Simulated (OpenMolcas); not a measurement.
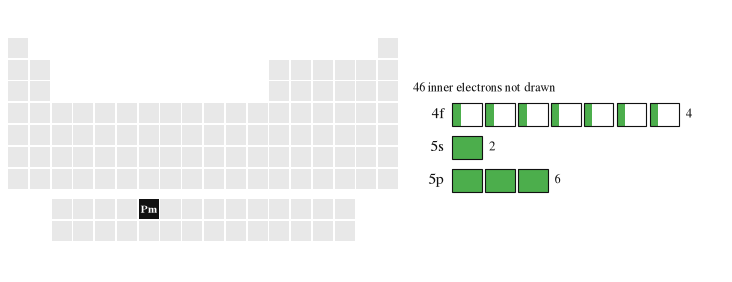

Left, the place of promethium in the periodic table; right, the outer shells of the leading configuration of the lowest level: a box for each of the 2l + 1 orbitals, shaded by the share of the shell that is filled, with the electron count at the right.

## Multiconfigurational calculation: Pm³⁺ complex (part 1 of 2)

- system: Pm³⁺ with 6 ligands (F; octahedron, 2.151 Å), embedded in KCdF3 by model potentials and point charges, whose field is part of the energies.
- method: state-averaged CASSCF, active space 4 electrons in the shell 4f, basis ANO-RCC-VDZP on the metal and ANO-RCC-VDZP on the ligands, DKH2 scalar Hamiltonian, spin-orbit coupling by RASSI with atomic mean-field integrals (OpenMolcas)

## Input
```
&GATEWAY
Basis set
Pm.ANO-RCC-VDZP.
Pm1 0.0 0.0 0.0 Angstrom
End of basis
Basis set
F.ANO-RCC-VDZP.
L1 2.151000 0.000000 0.000000 Angstrom
L2 0.000000 2.151000 0.000000 Angstrom
L3 0.000000 0.000000 2.151000 Angstrom
End of basis
Basis set
K.EMB-AIMP.Lopez-Moraza.0s.0s.ECP.KCdF3.
PseudoCharge
* 16 symmetry-unique lattice sites within 7.6 angstrom
End of basis
Basis set
Cd.EMB-AIMP.Lopez-Moraza.0s.0s.ECP.KCdF3.
PseudoCharge
* 13 symmetry-unique lattice sites within 7.6 angstrom
End of basis
Basis set
F.EMB-AIMP.Lopez-Moraza.0s.0s.ECP.KCdF3.
PseudoCharge
* 27 symmetry-unique lattice sites within 7.6 angstrom
End of basis
Symmetry
XYZ
AngMom=0.0 0.0 0.0
AMFI
RICD
XField
1533 Angstrom 0
* Evjen-weighted lattice charges
&SEWARD
&RASSCF
FileOrb=start.orb
Symmetry=1
Spin=5
nActEl=4 0 0
Inactive=30 27
Ras2=0 7
CIRoot=35 35 1
SDav=35
CIMx=300
Iter=150 100
PrWF=0.3
OrbListing=Nothing
MaxOrb=0
LevShft=1.0
>>> COPY $Project.JobIph JOB001
&RASSCF
FileOrb=start.orb
Symmetry=1
Spin=3
nActEl=4 0 0
Inactive=30 27
Ras2=0 7
CIRoot=162 162 1
SDav=210
CIMx=300
Iter=150 100
PrWF=0.3
OrbListing=Nothing
MaxOrb=0
CIOnly
LevShft=1.0
>>> COPY $Project.JobIph JOB002
&RASSCF
FileOrb=start.orb
Symmetry=1
Spin=1
nActEl=4 0 0
Inactive=30 27
Ras2=0 7
CIRoot=162 162 1
SDav=196
CIMx=300
Iter=150 100
PrWF=0.3
OrbListing=Nothing
MaxOrb=0
CIOnly
LevShft=1.0
>>> COPY $Project.JobIph JOB003
&RASSI
NrOfJobIphs=3 32 106 31
1 2 3 4 5 6 7 8 9 10 11 12 13 14 15 16 17 18 19 20 21 22 23 24 25 26 27
28 29 30 31 32
1 2 3 4 5 6 7 8 9 10 11 12 13 14 15 16 17 18 19 20 21 22 23 24 25 26 27
28 29 30 31 32 33 34 35 36 37 38 39 40 41 42 43 44 45 46 47 48 49 50 51
52 53 54 55 56 57 58 59 60 61 62 63 64 65 66 67 68 69 70 71 72 73 74 75
76 77 78 79 80 81 82 83 84 85 86 87 88 89 90 91 92 93 94 95 96 97 98 99
100 101 102 103 104 105 106
1 2 3 4 5 6 7 8 9 10 11 12 13 14 15 16 17 18 19 20 21 22 23 24 25 26 27
28 29 30 31
IphNames
JOB001
JOB002
JOB003
EJob
SpinOrbit
DIPRint=1.0
SOCoupling=1000.0
Subsets=2
Property=9
'ANGMOM' 1 'ANGMOM' 2 'ANGMOM' 3 'MLTPL  1' 1 'MLTPL  1' 2 'MLTPL  1' 3
'AMFI' 1 'AMFI' 2 'AMFI' 3
SOProperty=3
'ANGMOM' 1 'ANGMOM' 2 'ANGMOM' 3
```

The file start.orb holds starting orbitals from an earlier step. A driver script formed the levels outside the program, from RASSI's spin-orbit matrix and the active-space energies, averaged over the components of each term or state.

Launched with:
```bash
OMP_NUM_THREADS=1 MOLCAS_MEM=2457 MOLCAS_PROJECT=a pymolcas a.inp > a.log  # once for each step of the input, in one work folder
```

## Output (extracts)
```
--- SEWARD ---
Basis set label: PM.ANO-RCC...7S6P4D2F1G.

      Electronic valence basis set:
      ------------------
      Associated Effective Charge  61.000000 au
      Associated Actual Charge     61.000000 au
      Nuclear Model: Point charge

      Shell  nPrim  nBasis  Cartesian Spherical Contaminant
         s      25       7        X
         p      22       6        X
         d      15       4                 X
         f      11       2                 X
         g       4       1                 X
                  Relativistic Douglas-Kroll-Hess integrals:
                    - DKH order of Hamiltonian: 2
                    - DKH order of Properties : 0
                  Atomic mean-field integrals
--- RASSCF ---
Wave function specifications:
      -----------------------------

      Number of closed shell electrons         114
      Number of electrons in active shells       4
      Max number of holes in RAS1 space          0
      Max nr of electrons in RAS3 space          0
      Number of inactive orbitals               57
      Number of active orbitals                  7
      Number of secondary orbitals              88
      Spin quantum number                      2.0
      State symmetry                             1
Orbital specifications:
      -----------------------

      Symmetry species                           1   2
                                                ag  au
      Frozen orbitals                            0   0
      Inactive orbitals                         30  27
      Active orbitals                            0   7
      RAS1 orbitals                              0   0
      RAS2 orbitals                              0   7
      RAS3 orbitals                              0   0
      Secondary orbitals                        48  40
      Deleted orbitals                           0   0
      Number of basis functions                 78  74
      Number of CSFs                            35
      Number of root(s) required                35
      Iter CI   SX   CI       RASSCF       Energy    max ROT     max BLB   max BLB  Level Ln srch  Step   QN
          iter iter root      energy       change     param      element    value   shift minimum  type update
 Nr of preliminary CI iterations:   1
      Total energies have been shifted. Add               -10000.00 au
        1   1    9    0  -610.52745385    0.00E+00  -6.58E-02   25  67 2 -3.07E-01*  0.80   0.00    SX    NO
        2   1   10    0  -611.24484690   -7.17E-01* -4.44E-02   30  33 1  1.42E-01*  0.53   0.00    SX    NO
        3   1    9    0  -611.31911335   -7.43E-02* -1.64E-02   30  33 1  5.39E-02*  0.56   0.00    SX    NO
        4   1    9    0  -611.33057493   -1.15E-02* -7.19E-03   30  33 1  2.38E-02*  0.59   0.00    SX    NO
        5   1    8    0  -611.33274098   -2.17E-03* -5.40E-03   30  33 1  1.04E-02*  0.59   1.78    LS   YES
        6   1    9    0  -611.33325424   -5.13E-04*  1.89E-03   12  33 1  5.93E-03*  0.59   1.03    QN   YES
        7   1    8    0  -611.33333208   -7.78E-05* -2.78E-04    7  45 2 -1.58E-03*  0.59   0.89    QN   YES
        8   1    7    0  -611.33334114   -9.05E-06* -1.51E-04   10  42 2 -3.03E-04*  0.59   1.24    QN   YES
        9   1    6    0  -611.33334219   -1.05E-06* -4.90E-05   30  33 1 -1.14E-04*  0.59   1.09    QN   YES
       10   1    5    0  -611.33334229   -1.06E-07*  2.80E-05   11  43 2  4.68E-05   0.59   1.31    QN   YES
       11   1    5    0  -611.33334232   -2.32E-08* -4.22E-06   12  44 2  1.30E-05   0.59   1.12    QN   YES
       12   1    4    0  -611.33334232   -1.22E-09  -1.96E-06   27  47 2  4.13E-06   0.59   1.25    QN   YES
      Convergence after 12 iterations
       13   1    4    0  -611.33334232   -1.36E-10  -1.96E-06   12  31 2 -1.31E-06   0.59   1.25    QN   YES
      Natural orbitals and occupation numbers for root  1
      sym 2:   0.825310   0.307035   0.825307   0.174697   0.765617   0.174692   0.927343
      Natural orbitals and occupation numbers for root  2
      sym 2:   0.824950   0.175129   0.926669   0.181929   0.310001   0.759417   0.821905
      Natural orbitals and occupation numbers for root  3
      sym 2:   0.926669   0.310003   0.181930   0.759414   0.175132   0.824949   0.821904
::    RASSCF root number  1 Total energy: -10611.40369478
::    RASSCF root number  2 Total energy: -10611.40369478
::    RASSCF root number  3 Total energy: -10611.40369478
::    RASSCF root number  4 Total energy: -10611.40357375
::    RASSCF root number  5 Total energy: -10611.40303908
::    RASSCF root number  6 Total energy: -10611.40303908
::    RASSCF root number  7 Total energy: -10611.40303908
::    RASSCF root number  8 Total energy: -10611.40033757
::    RASSCF root number  9 Total energy: -10611.40033757
::    RASSCF root number 10 Total energy: -10611.39935194
::    RASSCF root number 11 Total energy: -10611.39935194
::    RASSCF root number 12 Total energy: -10611.39935194
::    RASSCF root number 13 Total energy: -10611.39819378
::    RASSCF root number 14 Total energy: -10611.33590662
::    RASSCF root number 15 Total energy: -10611.33463656
::    RASSCF root number 16 Total energy: -10611.33463656
::    RASSCF root number 17 Total energy: -10611.33463656
::    RASSCF root number 18 Total energy: -10611.33411301
::    RASSCF root number 19 Total energy: -10611.33114828
::    RASSCF root number 20 Total energy: -10611.33114828
::    RASSCF root number 21 Total energy: -10611.33114828
::    RASSCF root number 22 Total energy: -10611.29880204
::    RASSCF root number 23 Total energy: -10611.29615055
::    RASSCF root number 24 Total energy: -10611.29615055
::    RASSCF root number 25 Total energy: -10611.29615055
::    RASSCF root number 26 Total energy: -10611.29378788
::    RASSCF root number 27 Total energy: -10611.29378788
::    RASSCF root number 28 Total energy: -10611.29104392
::    RASSCF root number 29 Total energy: -10611.29104392
::    RASSCF root number 30 Total energy: -10611.29104392
--- RASSCF ---
Wave function specifications:
      -----------------------------

      Number of closed shell electrons         114
      Number of electrons in active shells       4
      Max number of holes in RAS1 space          0
      Max nr of electrons in RAS3 space          0
      Number of inactive orbitals               57
      Number of active orbitals                  7
      Number of secondary orbitals              88
      Spin quantum number                      1.0
      State symmetry                             1
Orbital specifications:
      -----------------------

      Symmetry species                           1   2
                                                ag  au
      Frozen orbitals                            0   0
      Inactive orbitals                         30  27
      Active orbitals                            0   7
      RAS1 orbitals                              0   0
      RAS2 orbitals                              0   7
      RAS3 orbitals                              0   0
      Secondary orbitals                        48  40
      Deleted orbitals                           0   0
      Number of basis functions                 78  74
      Number of CSFs                           210
      Number of root(s) required               162
      Iter CI   SX   CI       RASSCF       Energy    max ROT     max BLB   max BLB  Level Ln srch  Step   QN
          iter iter root      energy       change     param      element    value   shift minimum  type update
 Nr of preliminary CI iterations:   1
        1   1    0    0-10611.24068917    0.00E+00   0.00E+00   29  36 2 -7.86E-03*  0.00   0.00    SX    NO
      Natural orbitals and occupation numbers for root  1
      sym 2:   0.623748   0.468285   0.551532   0.514215   0.510946   0.669897   0.661377
      Natural orbitals and occupation numbers for root  2
      sym 2:   0.675554   0.552036   0.509356   0.514660   0.471093   0.655966   0.621334
      Natural orbitals and occupation numbers for root  3
      sym 2:   0.670341   0.551806   0.661720   0.469097   0.510053   0.514720   0.622262
::    RASSCF root number  1 Total energy: -10611.32129796
::    RASSCF root number  2 Total energy: -10611.32129796
::    RASSCF root number  3 Total energy: -10611.32129796
::    RASSCF root number  4 Total energy: -10611.32099016
::    RASSCF root number  5 Total energy: -10611.32099016
::    RASSCF root number  6 Total energy: -10611.32099016
::    RASSCF root number  7 Total energy: -10611.32056709
::    RASSCF root number  8 Total energy: -10611.32019551
::    RASSCF root number  9 Total energy: -10611.32019551
::    RASSCF root number 10 Total energy: -10611.32019551
::    RASSCF root number 11 Total energy: -10611.32004487
::    RASSCF root number 12 Total energy: -10611.32004487
::    RASSCF root number 13 Total energy: -10611.32004487
::    RASSCF root number 14 Total energy: -10611.32001542
::    RASSCF root number 15 Total energy: -10611.32001542
::    RASSCF root number 16 Total energy: -10611.30060258
::    RASSCF root number 17 Total energy: -10611.30060258
::    RASSCF root number 18 Total energy: -10611.30060258
::    RASSCF root number 19 Total energy: -10611.30028436
::    RASSCF root number 20 Total energy: -10611.30028436
::    RASSCF root number 21 Total energy: -10611.29658722
::    RASSCF root number 22 Total energy: -10611.29658722
::    RASSCF root number 23 Total energy: -10611.29658722
::    RASSCF root number 24 Total energy: -10611.29536523
::    RASSCF root number 25 Total energy: -10611.29536523
::    RASSCF root number 26 Total energy: -10611.29536523
::    RASSCF root number 27 Total energy: -10611.29313188
::    RASSCF root number 28 Total energy: -10611.29259614
::    RASSCF root number 29 Total energy: -10611.29259614
::    RASSCF root number 30 Total energy: -10611.29259614
--- RASSCF ---
Wave function specifications:
      -----------------------------

      Number of closed shell electrons         114
      Number of electrons in active shells       4
      Max number of holes in RAS1 space          0
      Max nr of electrons in RAS3 space          0
      Number of inactive orbitals               57
      Number of active orbitals                  7
      Number of secondary orbitals              88
      Spin quantum number                      0.0
      State symmetry                             1
Orbital specifications:
      -----------------------

      Symmetry species                           1   2
                                                ag  au
      Frozen orbitals                            0   0
      Inactive orbitals                         30  27
      Active orbitals                            0   7
      RAS1 orbitals                              0   0
      RAS2 orbitals                              0   7
      RAS3 orbitals                              0   0
      Secondary orbitals                        48  40
      Deleted orbitals                           0   0
      Number of basis functions                 78  74
      Number of CSFs                           196
      Number of root(s) required               162
      Iter CI   SX   CI       RASSCF       Energy    max ROT     max BLB   max BLB  Level Ln srch  Step   QN
          iter iter root      energy       change     param      element    value   shift minimum  type update
 Nr of preliminary CI iterations:   1
        1   1    0    0-10611.17188640    0.00E+00   0.00E+00   30  37 2 -1.34E-02*  0.00   0.00    SX    NO
      Natural orbitals and occupation numbers for root  1
      sym 2:   0.508386   0.266905   0.939963   0.195212   0.476021   0.697708   0.915804
      Natural orbitals and occupation numbers for root  2
      sym 2:   1.002336   0.266905   0.277400   0.593474   0.309071   0.762980   0.787834
      Natural orbitals and occupation numbers for root  3
      sym 2:   0.547457   0.295400   0.869943   0.187310   0.547882   0.682006   0.870003
::    RASSCF root number  1 Total energy: -10611.27228582
::    RASSCF root number  2 Total energy: -10611.27228582
::    RASSCF root number  3 Total energy: -10611.27206042
::    RASSCF root number  4 Total energy: -10611.27206042
::    RASSCF root number  5 Total energy: -10611.27206042
::    RASSCF root number  6 Total energy: -10611.27161898
::    RASSCF root number  7 Total energy: -10611.27161898
::    RASSCF root number  8 Total energy: -10611.27161898
::    RASSCF root number  9 Total energy: -10611.27037703
::    RASSCF root number 10 Total energy: -10611.27031209
::    RASSCF root number 11 Total energy: -10611.27031209
::    RASSCF root number 12 Total energy: -10611.27025043
::    RASSCF root number 13 Total energy: -10611.27025043
::    RASSCF root number 14 Total energy: -10611.27025043
::    RASSCF root number 15 Total energy: -10611.26940454
::    RASSCF root number 16 Total energy: -10611.26940454
::    RASSCF root number 17 Total energy: -10611.26940454
::    RASSCF root number 18 Total energy: -10611.25676295
::    RASSCF root number 19 Total energy: -10611.25676295
::    RASSCF root number 20 Total energy: -10611.25603398
::    RASSCF root number 21 Total energy: -10611.25603398
::    RASSCF root number 22 Total energy: -10611.25603398
::    RASSCF root number 23 Total energy: -10611.24919198
::    RASSCF root number 24 Total energy: -10611.24919198
::    RASSCF root number 25 Total energy: -10611.24919198
::    RASSCF root number 26 Total energy: -10611.24400588
::    RASSCF root number 27 Total energy: -10611.24400588
::    RASSCF root number 28 Total energy: -10611.24183548
::    RASSCF root number 29 Total energy: -10611.24183548
::    RASSCF root number 30 Total energy: -10611.24183548
```

(Continued in part 2.) Outcome of the run: converged.

Time and hardware: the OpenMolcas run behind this (15 atoms in its input) took 81 s on one thread of Arm Neoverse V2. The host was shared, so the time is rough.
